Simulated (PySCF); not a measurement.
**C$_{5}$H$_{6}$ClFO: density, localisation and related maps**

The calculation's input:

```
{"job": {"kind": "nmr", "xc": "PBE0", "basis": "pcSseg-1"}, "charge": 0, "multiplicity": 1}
C      1.984877    -0.179330    -0.324682
C      0.695023     0.049200    -0.163826
C     -0.031734     1.367251    -0.188088
O     -1.414665     1.064404    -0.200546
C     -1.591997    -0.164653     0.452964
C     -0.351964    -0.997241     0.109153
F     -0.010837    -1.840741     1.125501
Cl    -0.611399    -2.016797    -1.342381
H      2.386198    -1.175954    -0.270545
H      2.676338     0.622960    -0.511853
H      0.190535     1.962516    -1.075206
H      0.223848     1.953567     0.708262
H     -2.527474    -0.606052     0.111609
H     -1.617428    -0.039604     1.547472
```

Command:

```sh
OMP_NUM_THREADS=1 python probes_run.py task.json out
```

Geometry: GFN2-xTB.

Level of theory: PBE0/pcSseg-1, SCF density, gas phase, non-relativistic in PySCF 2.14.0.

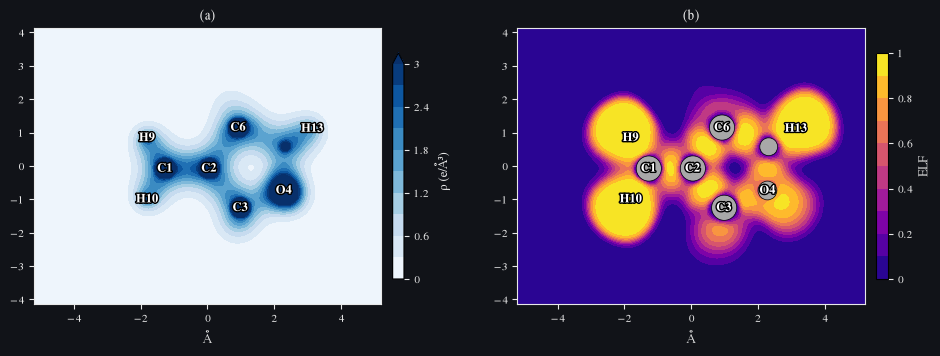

Figure 1. (a) electron density; (b) electron localisation function on the plane of atoms C1, C2 and C3. Grey discs cover the atomic cores in the ELF map.

> What does the map show?

- The section cuts through C, O and H sites.
- C–C (1.32 Å): ρ is about 2.3 e/Å³ halfway; the ELF peaks at about 0.95 between the atoms: a multiple bond.
- C–O (1.42 Å): the density is about 2.1 e/Å³ at the midpoint, with its minimum of 1.8 e/Å³ about 0.5 Å from C; the ELF peaks at about 0.90 between the atoms: a polar covalent bond.
- C–H (1.08 Å): ρ is about 2 e/Å³ halfway; the ELF climbs to about 1 towards the hydrogen, as it does in any bond to H: an ordinary covalent bond to hydrogen.
- C–C (1.51 Å): the density is about 1.8 e/Å³ at the midpoint; the ELF peaks at about 0.95 between the atoms (a covalent bond).
- The ELF also peaks beside O4, away from the bonds: lone-pair regions.

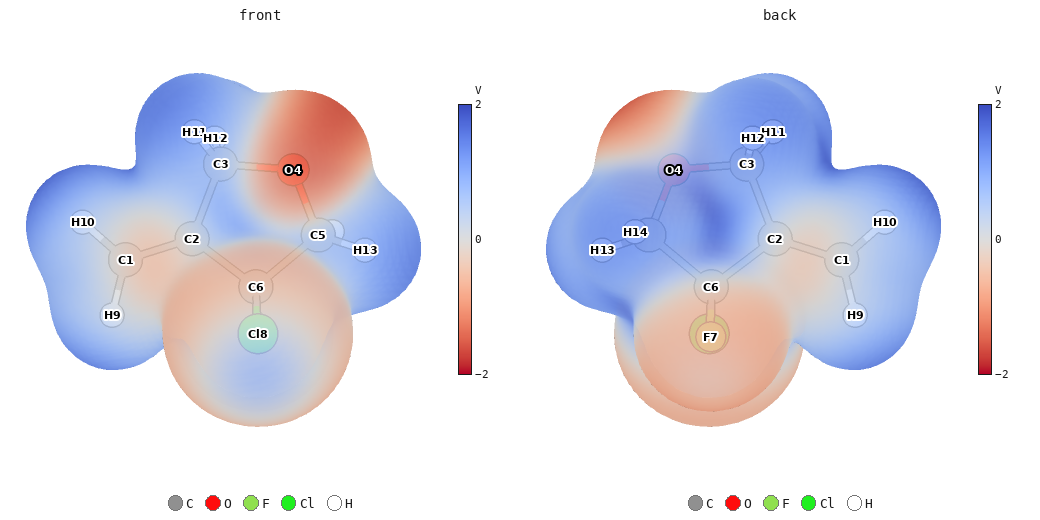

Figure 2. The molecular electrostatic potential painted on the density surface at 0.004 e/bohr³, seen from the front and from behind; red is negative and blue positive.

> Describe the electrostatic potential map.

The most negative region (about −1.5 V) lies over O4, the most positive (about +1.6 V) over the C and H atoms. Cl8 shows a σ-hole: about +0.7 V at the tip opposite its bond, against about −0.5 V on its flanks. O4 is a likely acceptor of a hydrogen bond.

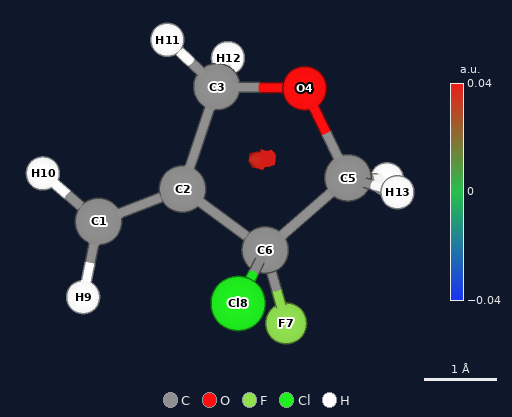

Figure 3. Non-covalent interaction (NCI) plot: the surface where the reduced density gradient is 0.4, for densities under 0.05 a.u., coloured by sign(λ₂)ρ; seen at a tilt.

> What holds or crowds the atoms apart from the covalent bonds?

Inside the ring or cage of C2, C3, O4, C5 and C6: steric crowding (red).

The PBE0/pcSseg-1 NMR shielding run behind this (14 atoms in its input) took 56 s on one thread of Arm Neoverse N1, with a peak memory of 0.78 GiB. The host was shared with other jobs, which can slow a run.
